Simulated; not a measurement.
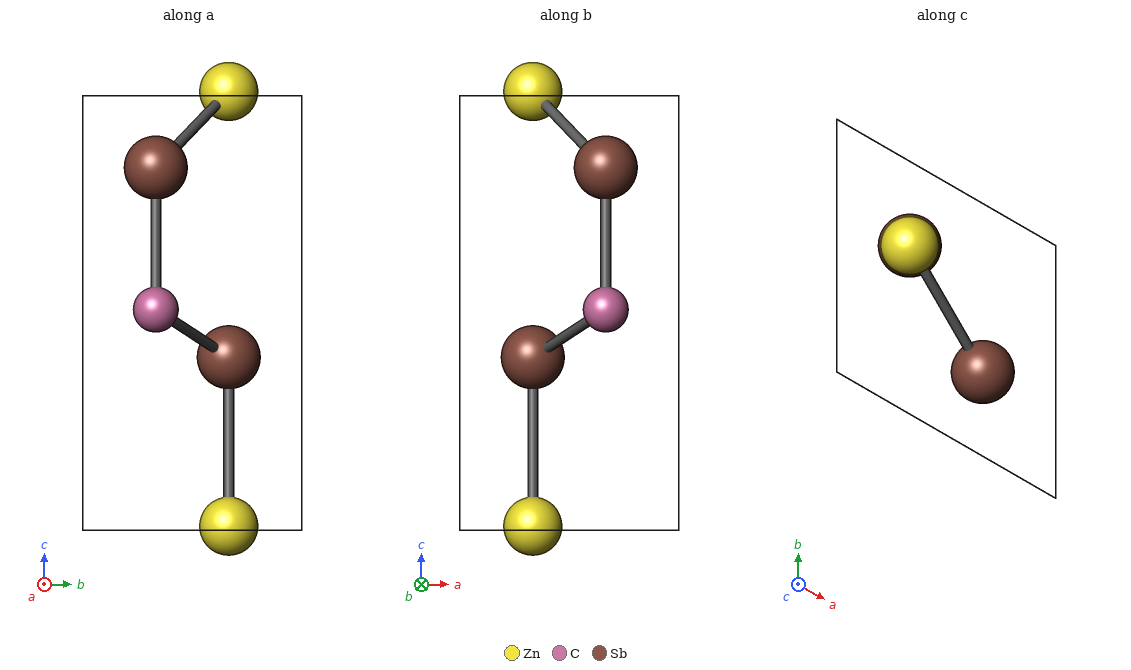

A ball-and-stick rendering, viewed along the a axis, along the b axis and along the c axis. The edges of the conventional unit cell are marked.

Lattice parameters: a = 3.893 Å, b = 3.893 Å, c = 6.696 Å, α = 90.00°, β = 90.00°, γ = 120.00°.

Write down what is shown as a table of Wyckoff sites, with free fractional coordinates to two decimals.

Answer. Space group P3m1 (No. 156).
| atom | site | x | y | z |
| --- | --- | --- | --- | --- |
| Zn | 1b | 0.3333 | 0.6667 | 0.01 |
| C | 1c | 0.6667 | 0.3333 | 0.51 |
| Sb | 1b | 0.3333 | 0.6667 | 0.40 |
| Sb | 1c | 0.6667 | 0.3333 | 0.83 |

The model was built from a structure type filled with these elements by a generator (whether the compound takes this form wasn't checked). Earlier steps of the study may have refined or changed the cell and positions. It was the input of a calculation with the program.

The HSE06 single point behind this (4 atoms in its input) took 3.7 min (wall time) on 2 threads of Arm Neoverse N1, with a peak memory of 1.8 GiB. The host was shared, so the time is rough. The program was a development build.
